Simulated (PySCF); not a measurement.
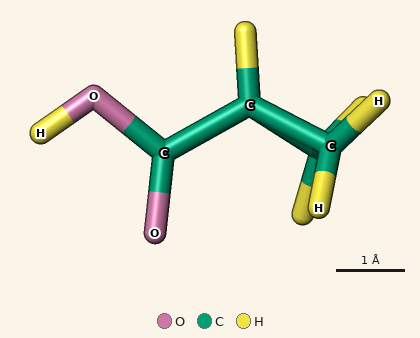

Fig. 1: The structure (stick view, seen on its broad side). Bond lengths as drawn: C–C 1.47 to 1.51 Å, C–H 1.08 Å, C–O 1.20 to 1.34 Å and H–O 0.97 Å.

Run report: C$_{4}$H$_{6}$O$_{2}$, spin–spin coupling calculation

The run: spin–spin coupling calculation of C$_{4}$H$_{6}$O$_{2}$. Method and program: B97-2/pcJ-2 indirect spin-spin coupling, non-relativistic, gas phase (PySCF 2.14.0).

The geometry comes from this level: PBE0-D3(BJ)/def2-TZVP.

### The input
```
{"job": {"kind": "j", "xc": "B97-2", "basis": "pcJ-2", "full": false}, "charge": 0, "multiplicity": 1}
O      1.469771    -0.499579    -1.197425
C      1.211769    -0.359955    -0.029508
O      2.120336    -0.566911     0.940108
C     -0.095540     0.047359     0.514661
C     -1.318682    -0.398777    -0.247687
C     -0.901777     1.020324    -0.309841
H      2.938276    -0.827992     0.494224
H     -0.157080     0.114045     1.591916
H     -1.131039    -1.012259    -1.119213
H     -2.186157    -0.665604     0.341346
H     -0.436643     1.365604    -1.223892
H     -1.473755     1.758303     0.237038
```

The first line tells a small driver script what to run in PySCF; the rest is the geometry in Å.

Run as:
```bash
OMP_NUM_THREADS=2 python <driver script> task.json out
```

### What the program printed
```
coarse grid: 10240 points
cycle   1  E = -306.3488458931  dE =  1.079e+00  |g| = 9.635e-01  |ddm| = 2.260e+00
cycle   2  E = -305.9780493275  dE =  3.708e-01  |g| = 1.716e+00  |ddm| = 1.457e+00
cycle   3  E = -306.4982362967  dE = -5.202e-01  |g| = 3.137e-01  |ddm| = 1.085e+00
cycle   4  E = -306.5159625813  dE = -1.773e-02  |g| = 8.518e-02  |ddm| = 1.929e-01
cycle   5  E = -306.5170089101  dE = -1.046e-03  |g| = 2.568e-02  |ddm| = 4.411e-02
cycle   6  E = -306.5171498717  dE = -1.410e-04  |g| = 6.020e-03  |ddm| = 1.897e-02
cycle   7  E = -306.5171570936  dE = -7.222e-06  |g| = 1.320e-03  |ddm| = 3.787e-03
final grid: 99480 points
cycle   8  E = -306.5063892057  dE = -2.389e-04  |g| = 6.287e-03  |ddm| = 5.381e-02
cycle   9  E = -306.5063785712  dE =  1.063e-05  |g| = 9.420e-03  |ddm| = 7.535e-03
cycle  10  E = -306.5063950810  dE = -1.651e-05  |g| = 1.769e-03  |ddm| = 5.279e-03
cycle  11  E = -306.5063954214  dE = -3.404e-07  |g| = 1.069e-03  |ddm| = 1.296e-03
cycle  12  E = -306.5063956418  dE = -2.204e-07  |g| = 1.503e-04  |ddm| = 5.689e-04
cycle  13  E = -306.5063956455  dE = -3.713e-09  |g| = 2.980e-05  |ddm| = 7.044e-05
cycle  14  E = -306.5063956457  dE = -1.753e-10  |g| = 5.076e-06  |ddm| = 2.269e-05
```

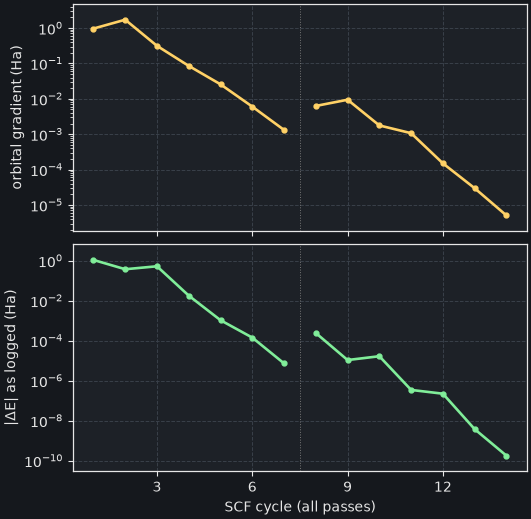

Fig. 2: Convergence of the self-consistent field: orbital gradient and size of the energy change against the SCF cycle. The dotted line marks the change from a coarse to the final integration grid. The first 7 cycles use a coarse grid, the final grid takes over at cycle 8, and the field converges after 14 cycles in all.

```
converged SCF energy = -306.5063956457

Indirect spin-spin couplings (Hz)
  i      j    bonds     total        FC       PSO       DSO        SD
  0 O    1 C    1     29.393    16.813    12.688    -0.109         -
  0 O    3 C    2     -1.497    -2.854     1.326     0.030         -
  0 O    4 C    3     -0.942    -0.870    -0.077     0.005         -
  0 O    5 C    3     -0.916    -0.834    -0.086     0.005         -
  0 O    6 H    3      1.530    -0.700     2.232    -0.001         -
  0 O    7 H    3     -1.256    -1.729     0.119     0.354         -
  0 O    9 H    4     -0.251    -0.198    -0.268     0.214         -
  0 O   11 H    4     -0.254    -0.197    -0.272     0.215         -
  1 C    2 O    1     31.288    24.941     6.492    -0.145         -
  1 C    3 C    1     73.205    75.309    -2.474     0.370         -
  1 C    4 C    2     -1.336    -1.162    -0.216     0.042         -
  1 C    5 C    2     -1.377    -1.200    -0.220     0.043         -
  1 C    6 H    2     -6.264    -4.799    -1.084    -0.380         -
  1 C    7 H    2     -1.163    -0.782    -0.417     0.036         -
  1 C    8 H    3      5.546     5.734    -0.426     0.238         -
  1 C    9 H    3      3.053     3.046     0.299    -0.292         -
  1 C   10 H    3      5.549     5.727    -0.417     0.238         -
  1 C   11 H    3      3.058     3.050     0.299    -0.291         -
  2 O    3 C    2    -26.215   -26.564     0.362    -0.013         -
  2 O    4 C    3     -0.271    -0.299    -0.013     0.041         -
  2 O    5 C    3     -0.229    -0.257    -0.012     0.040         -
  2 O    6 H    1    -72.517   -62.286    -9.904    -0.327         -
  2 O    7 H    3     -1.062    -1.186     0.227    -0.103         -
  3 C    4 C    1      9.970    10.485    -0.738     0.222         -
  3 C    5 C    1      9.878    10.385    -0.729     0.222         -
  3 C    6 H    3      9.114     9.225     0.603    -0.714         -
  3 C    7 H    1    158.535   156.992     0.412     1.131         -
  3 C    8 H    2     -2.387    -2.581     0.379    -0.185         -
  3 C    9 H    2     -1.260    -1.384     0.341    -0.217         -
  3 C   10 H    2     -2.337    -2.531     0.383    -0.189         -
  3 C   11 H    2     -1.270    -1.396     0.341    -0.215         -
  4 C    5 C    1     13.915    15.433    -1.700     0.182         -
  4 C    6 H    4      0.348     0.368     0.438    -0.459         -
  4 C    7 H    2     -0.704    -0.837     0.426    -0.293         -
  4 C    8 H    1    157.795   156.476     0.458     0.862         -
  4 C    9 H    1    154.555   153.073     0.681     0.802         -
  4 C   10 H    2     -1.409    -1.374     0.284    -0.319         -
  4 C   11 H    2     -1.616    -1.575     0.334    -0.375         -
  5 C    6 H    4      0.313     0.333     0.438    -0.457         -
  5 C    7 H    2     -0.751    -0.884     0.425    -0.292         -
  5 C    8 H    2     -1.427    -1.391     0.281    -0.317         -
  5 C    9 H    2     -1.583    -1.541     0.335    -0.376         -
  5 C   10 H    1    158.003   156.686     0.457     0.860         -
  5 C   11 H    1    154.248   152.765     0.682     0.801         -
  6 H    7 H    4      0.728     0.773     2.774    -2.819         -
  7 H    8 H    3      4.521     4.459     2.727    -2.666         -
  7 H    9 H    3      8.098     8.088     0.186    -0.176         -
  7 H   10 H    3      4.495     4.434     2.726    -2.664         -
  7 H   11 H    3      8.183     8.172     0.177    -0.166         -
  8 H    9 H    2     -4.064    -4.362     3.383    -3.085         -
  8 H   10 H    3      9.932     9.941     0.119    -0.129         -
  8 H   11 H    3      6.987     6.963     2.871    -2.847         -
  9 H   10 H    3      6.924     6.900     2.868    -2.844         -
  9 H   11 H    3      9.180     9.204     0.481    -0.504         -
 10 H   11 H    2     -4.098    -4.397     3.380    -3.081         -
```

### Summary

| quantity | value |
| --- | --- |
| outcome | converged |
| total energy | −306.506396 hartree |
| HOMO | −7.85 eV |
| LUMO | 0.10 eV |
| dipole moment | 1.70 D |
| hardware | 2 CPU threads, shared host |
| wall time | 43 s (CPU time 97 s) |
| peak memory | 2 GiB |

Hardware used: 2 threads of Intel Xeon Platinum 8488C. The machine was shared with other jobs.
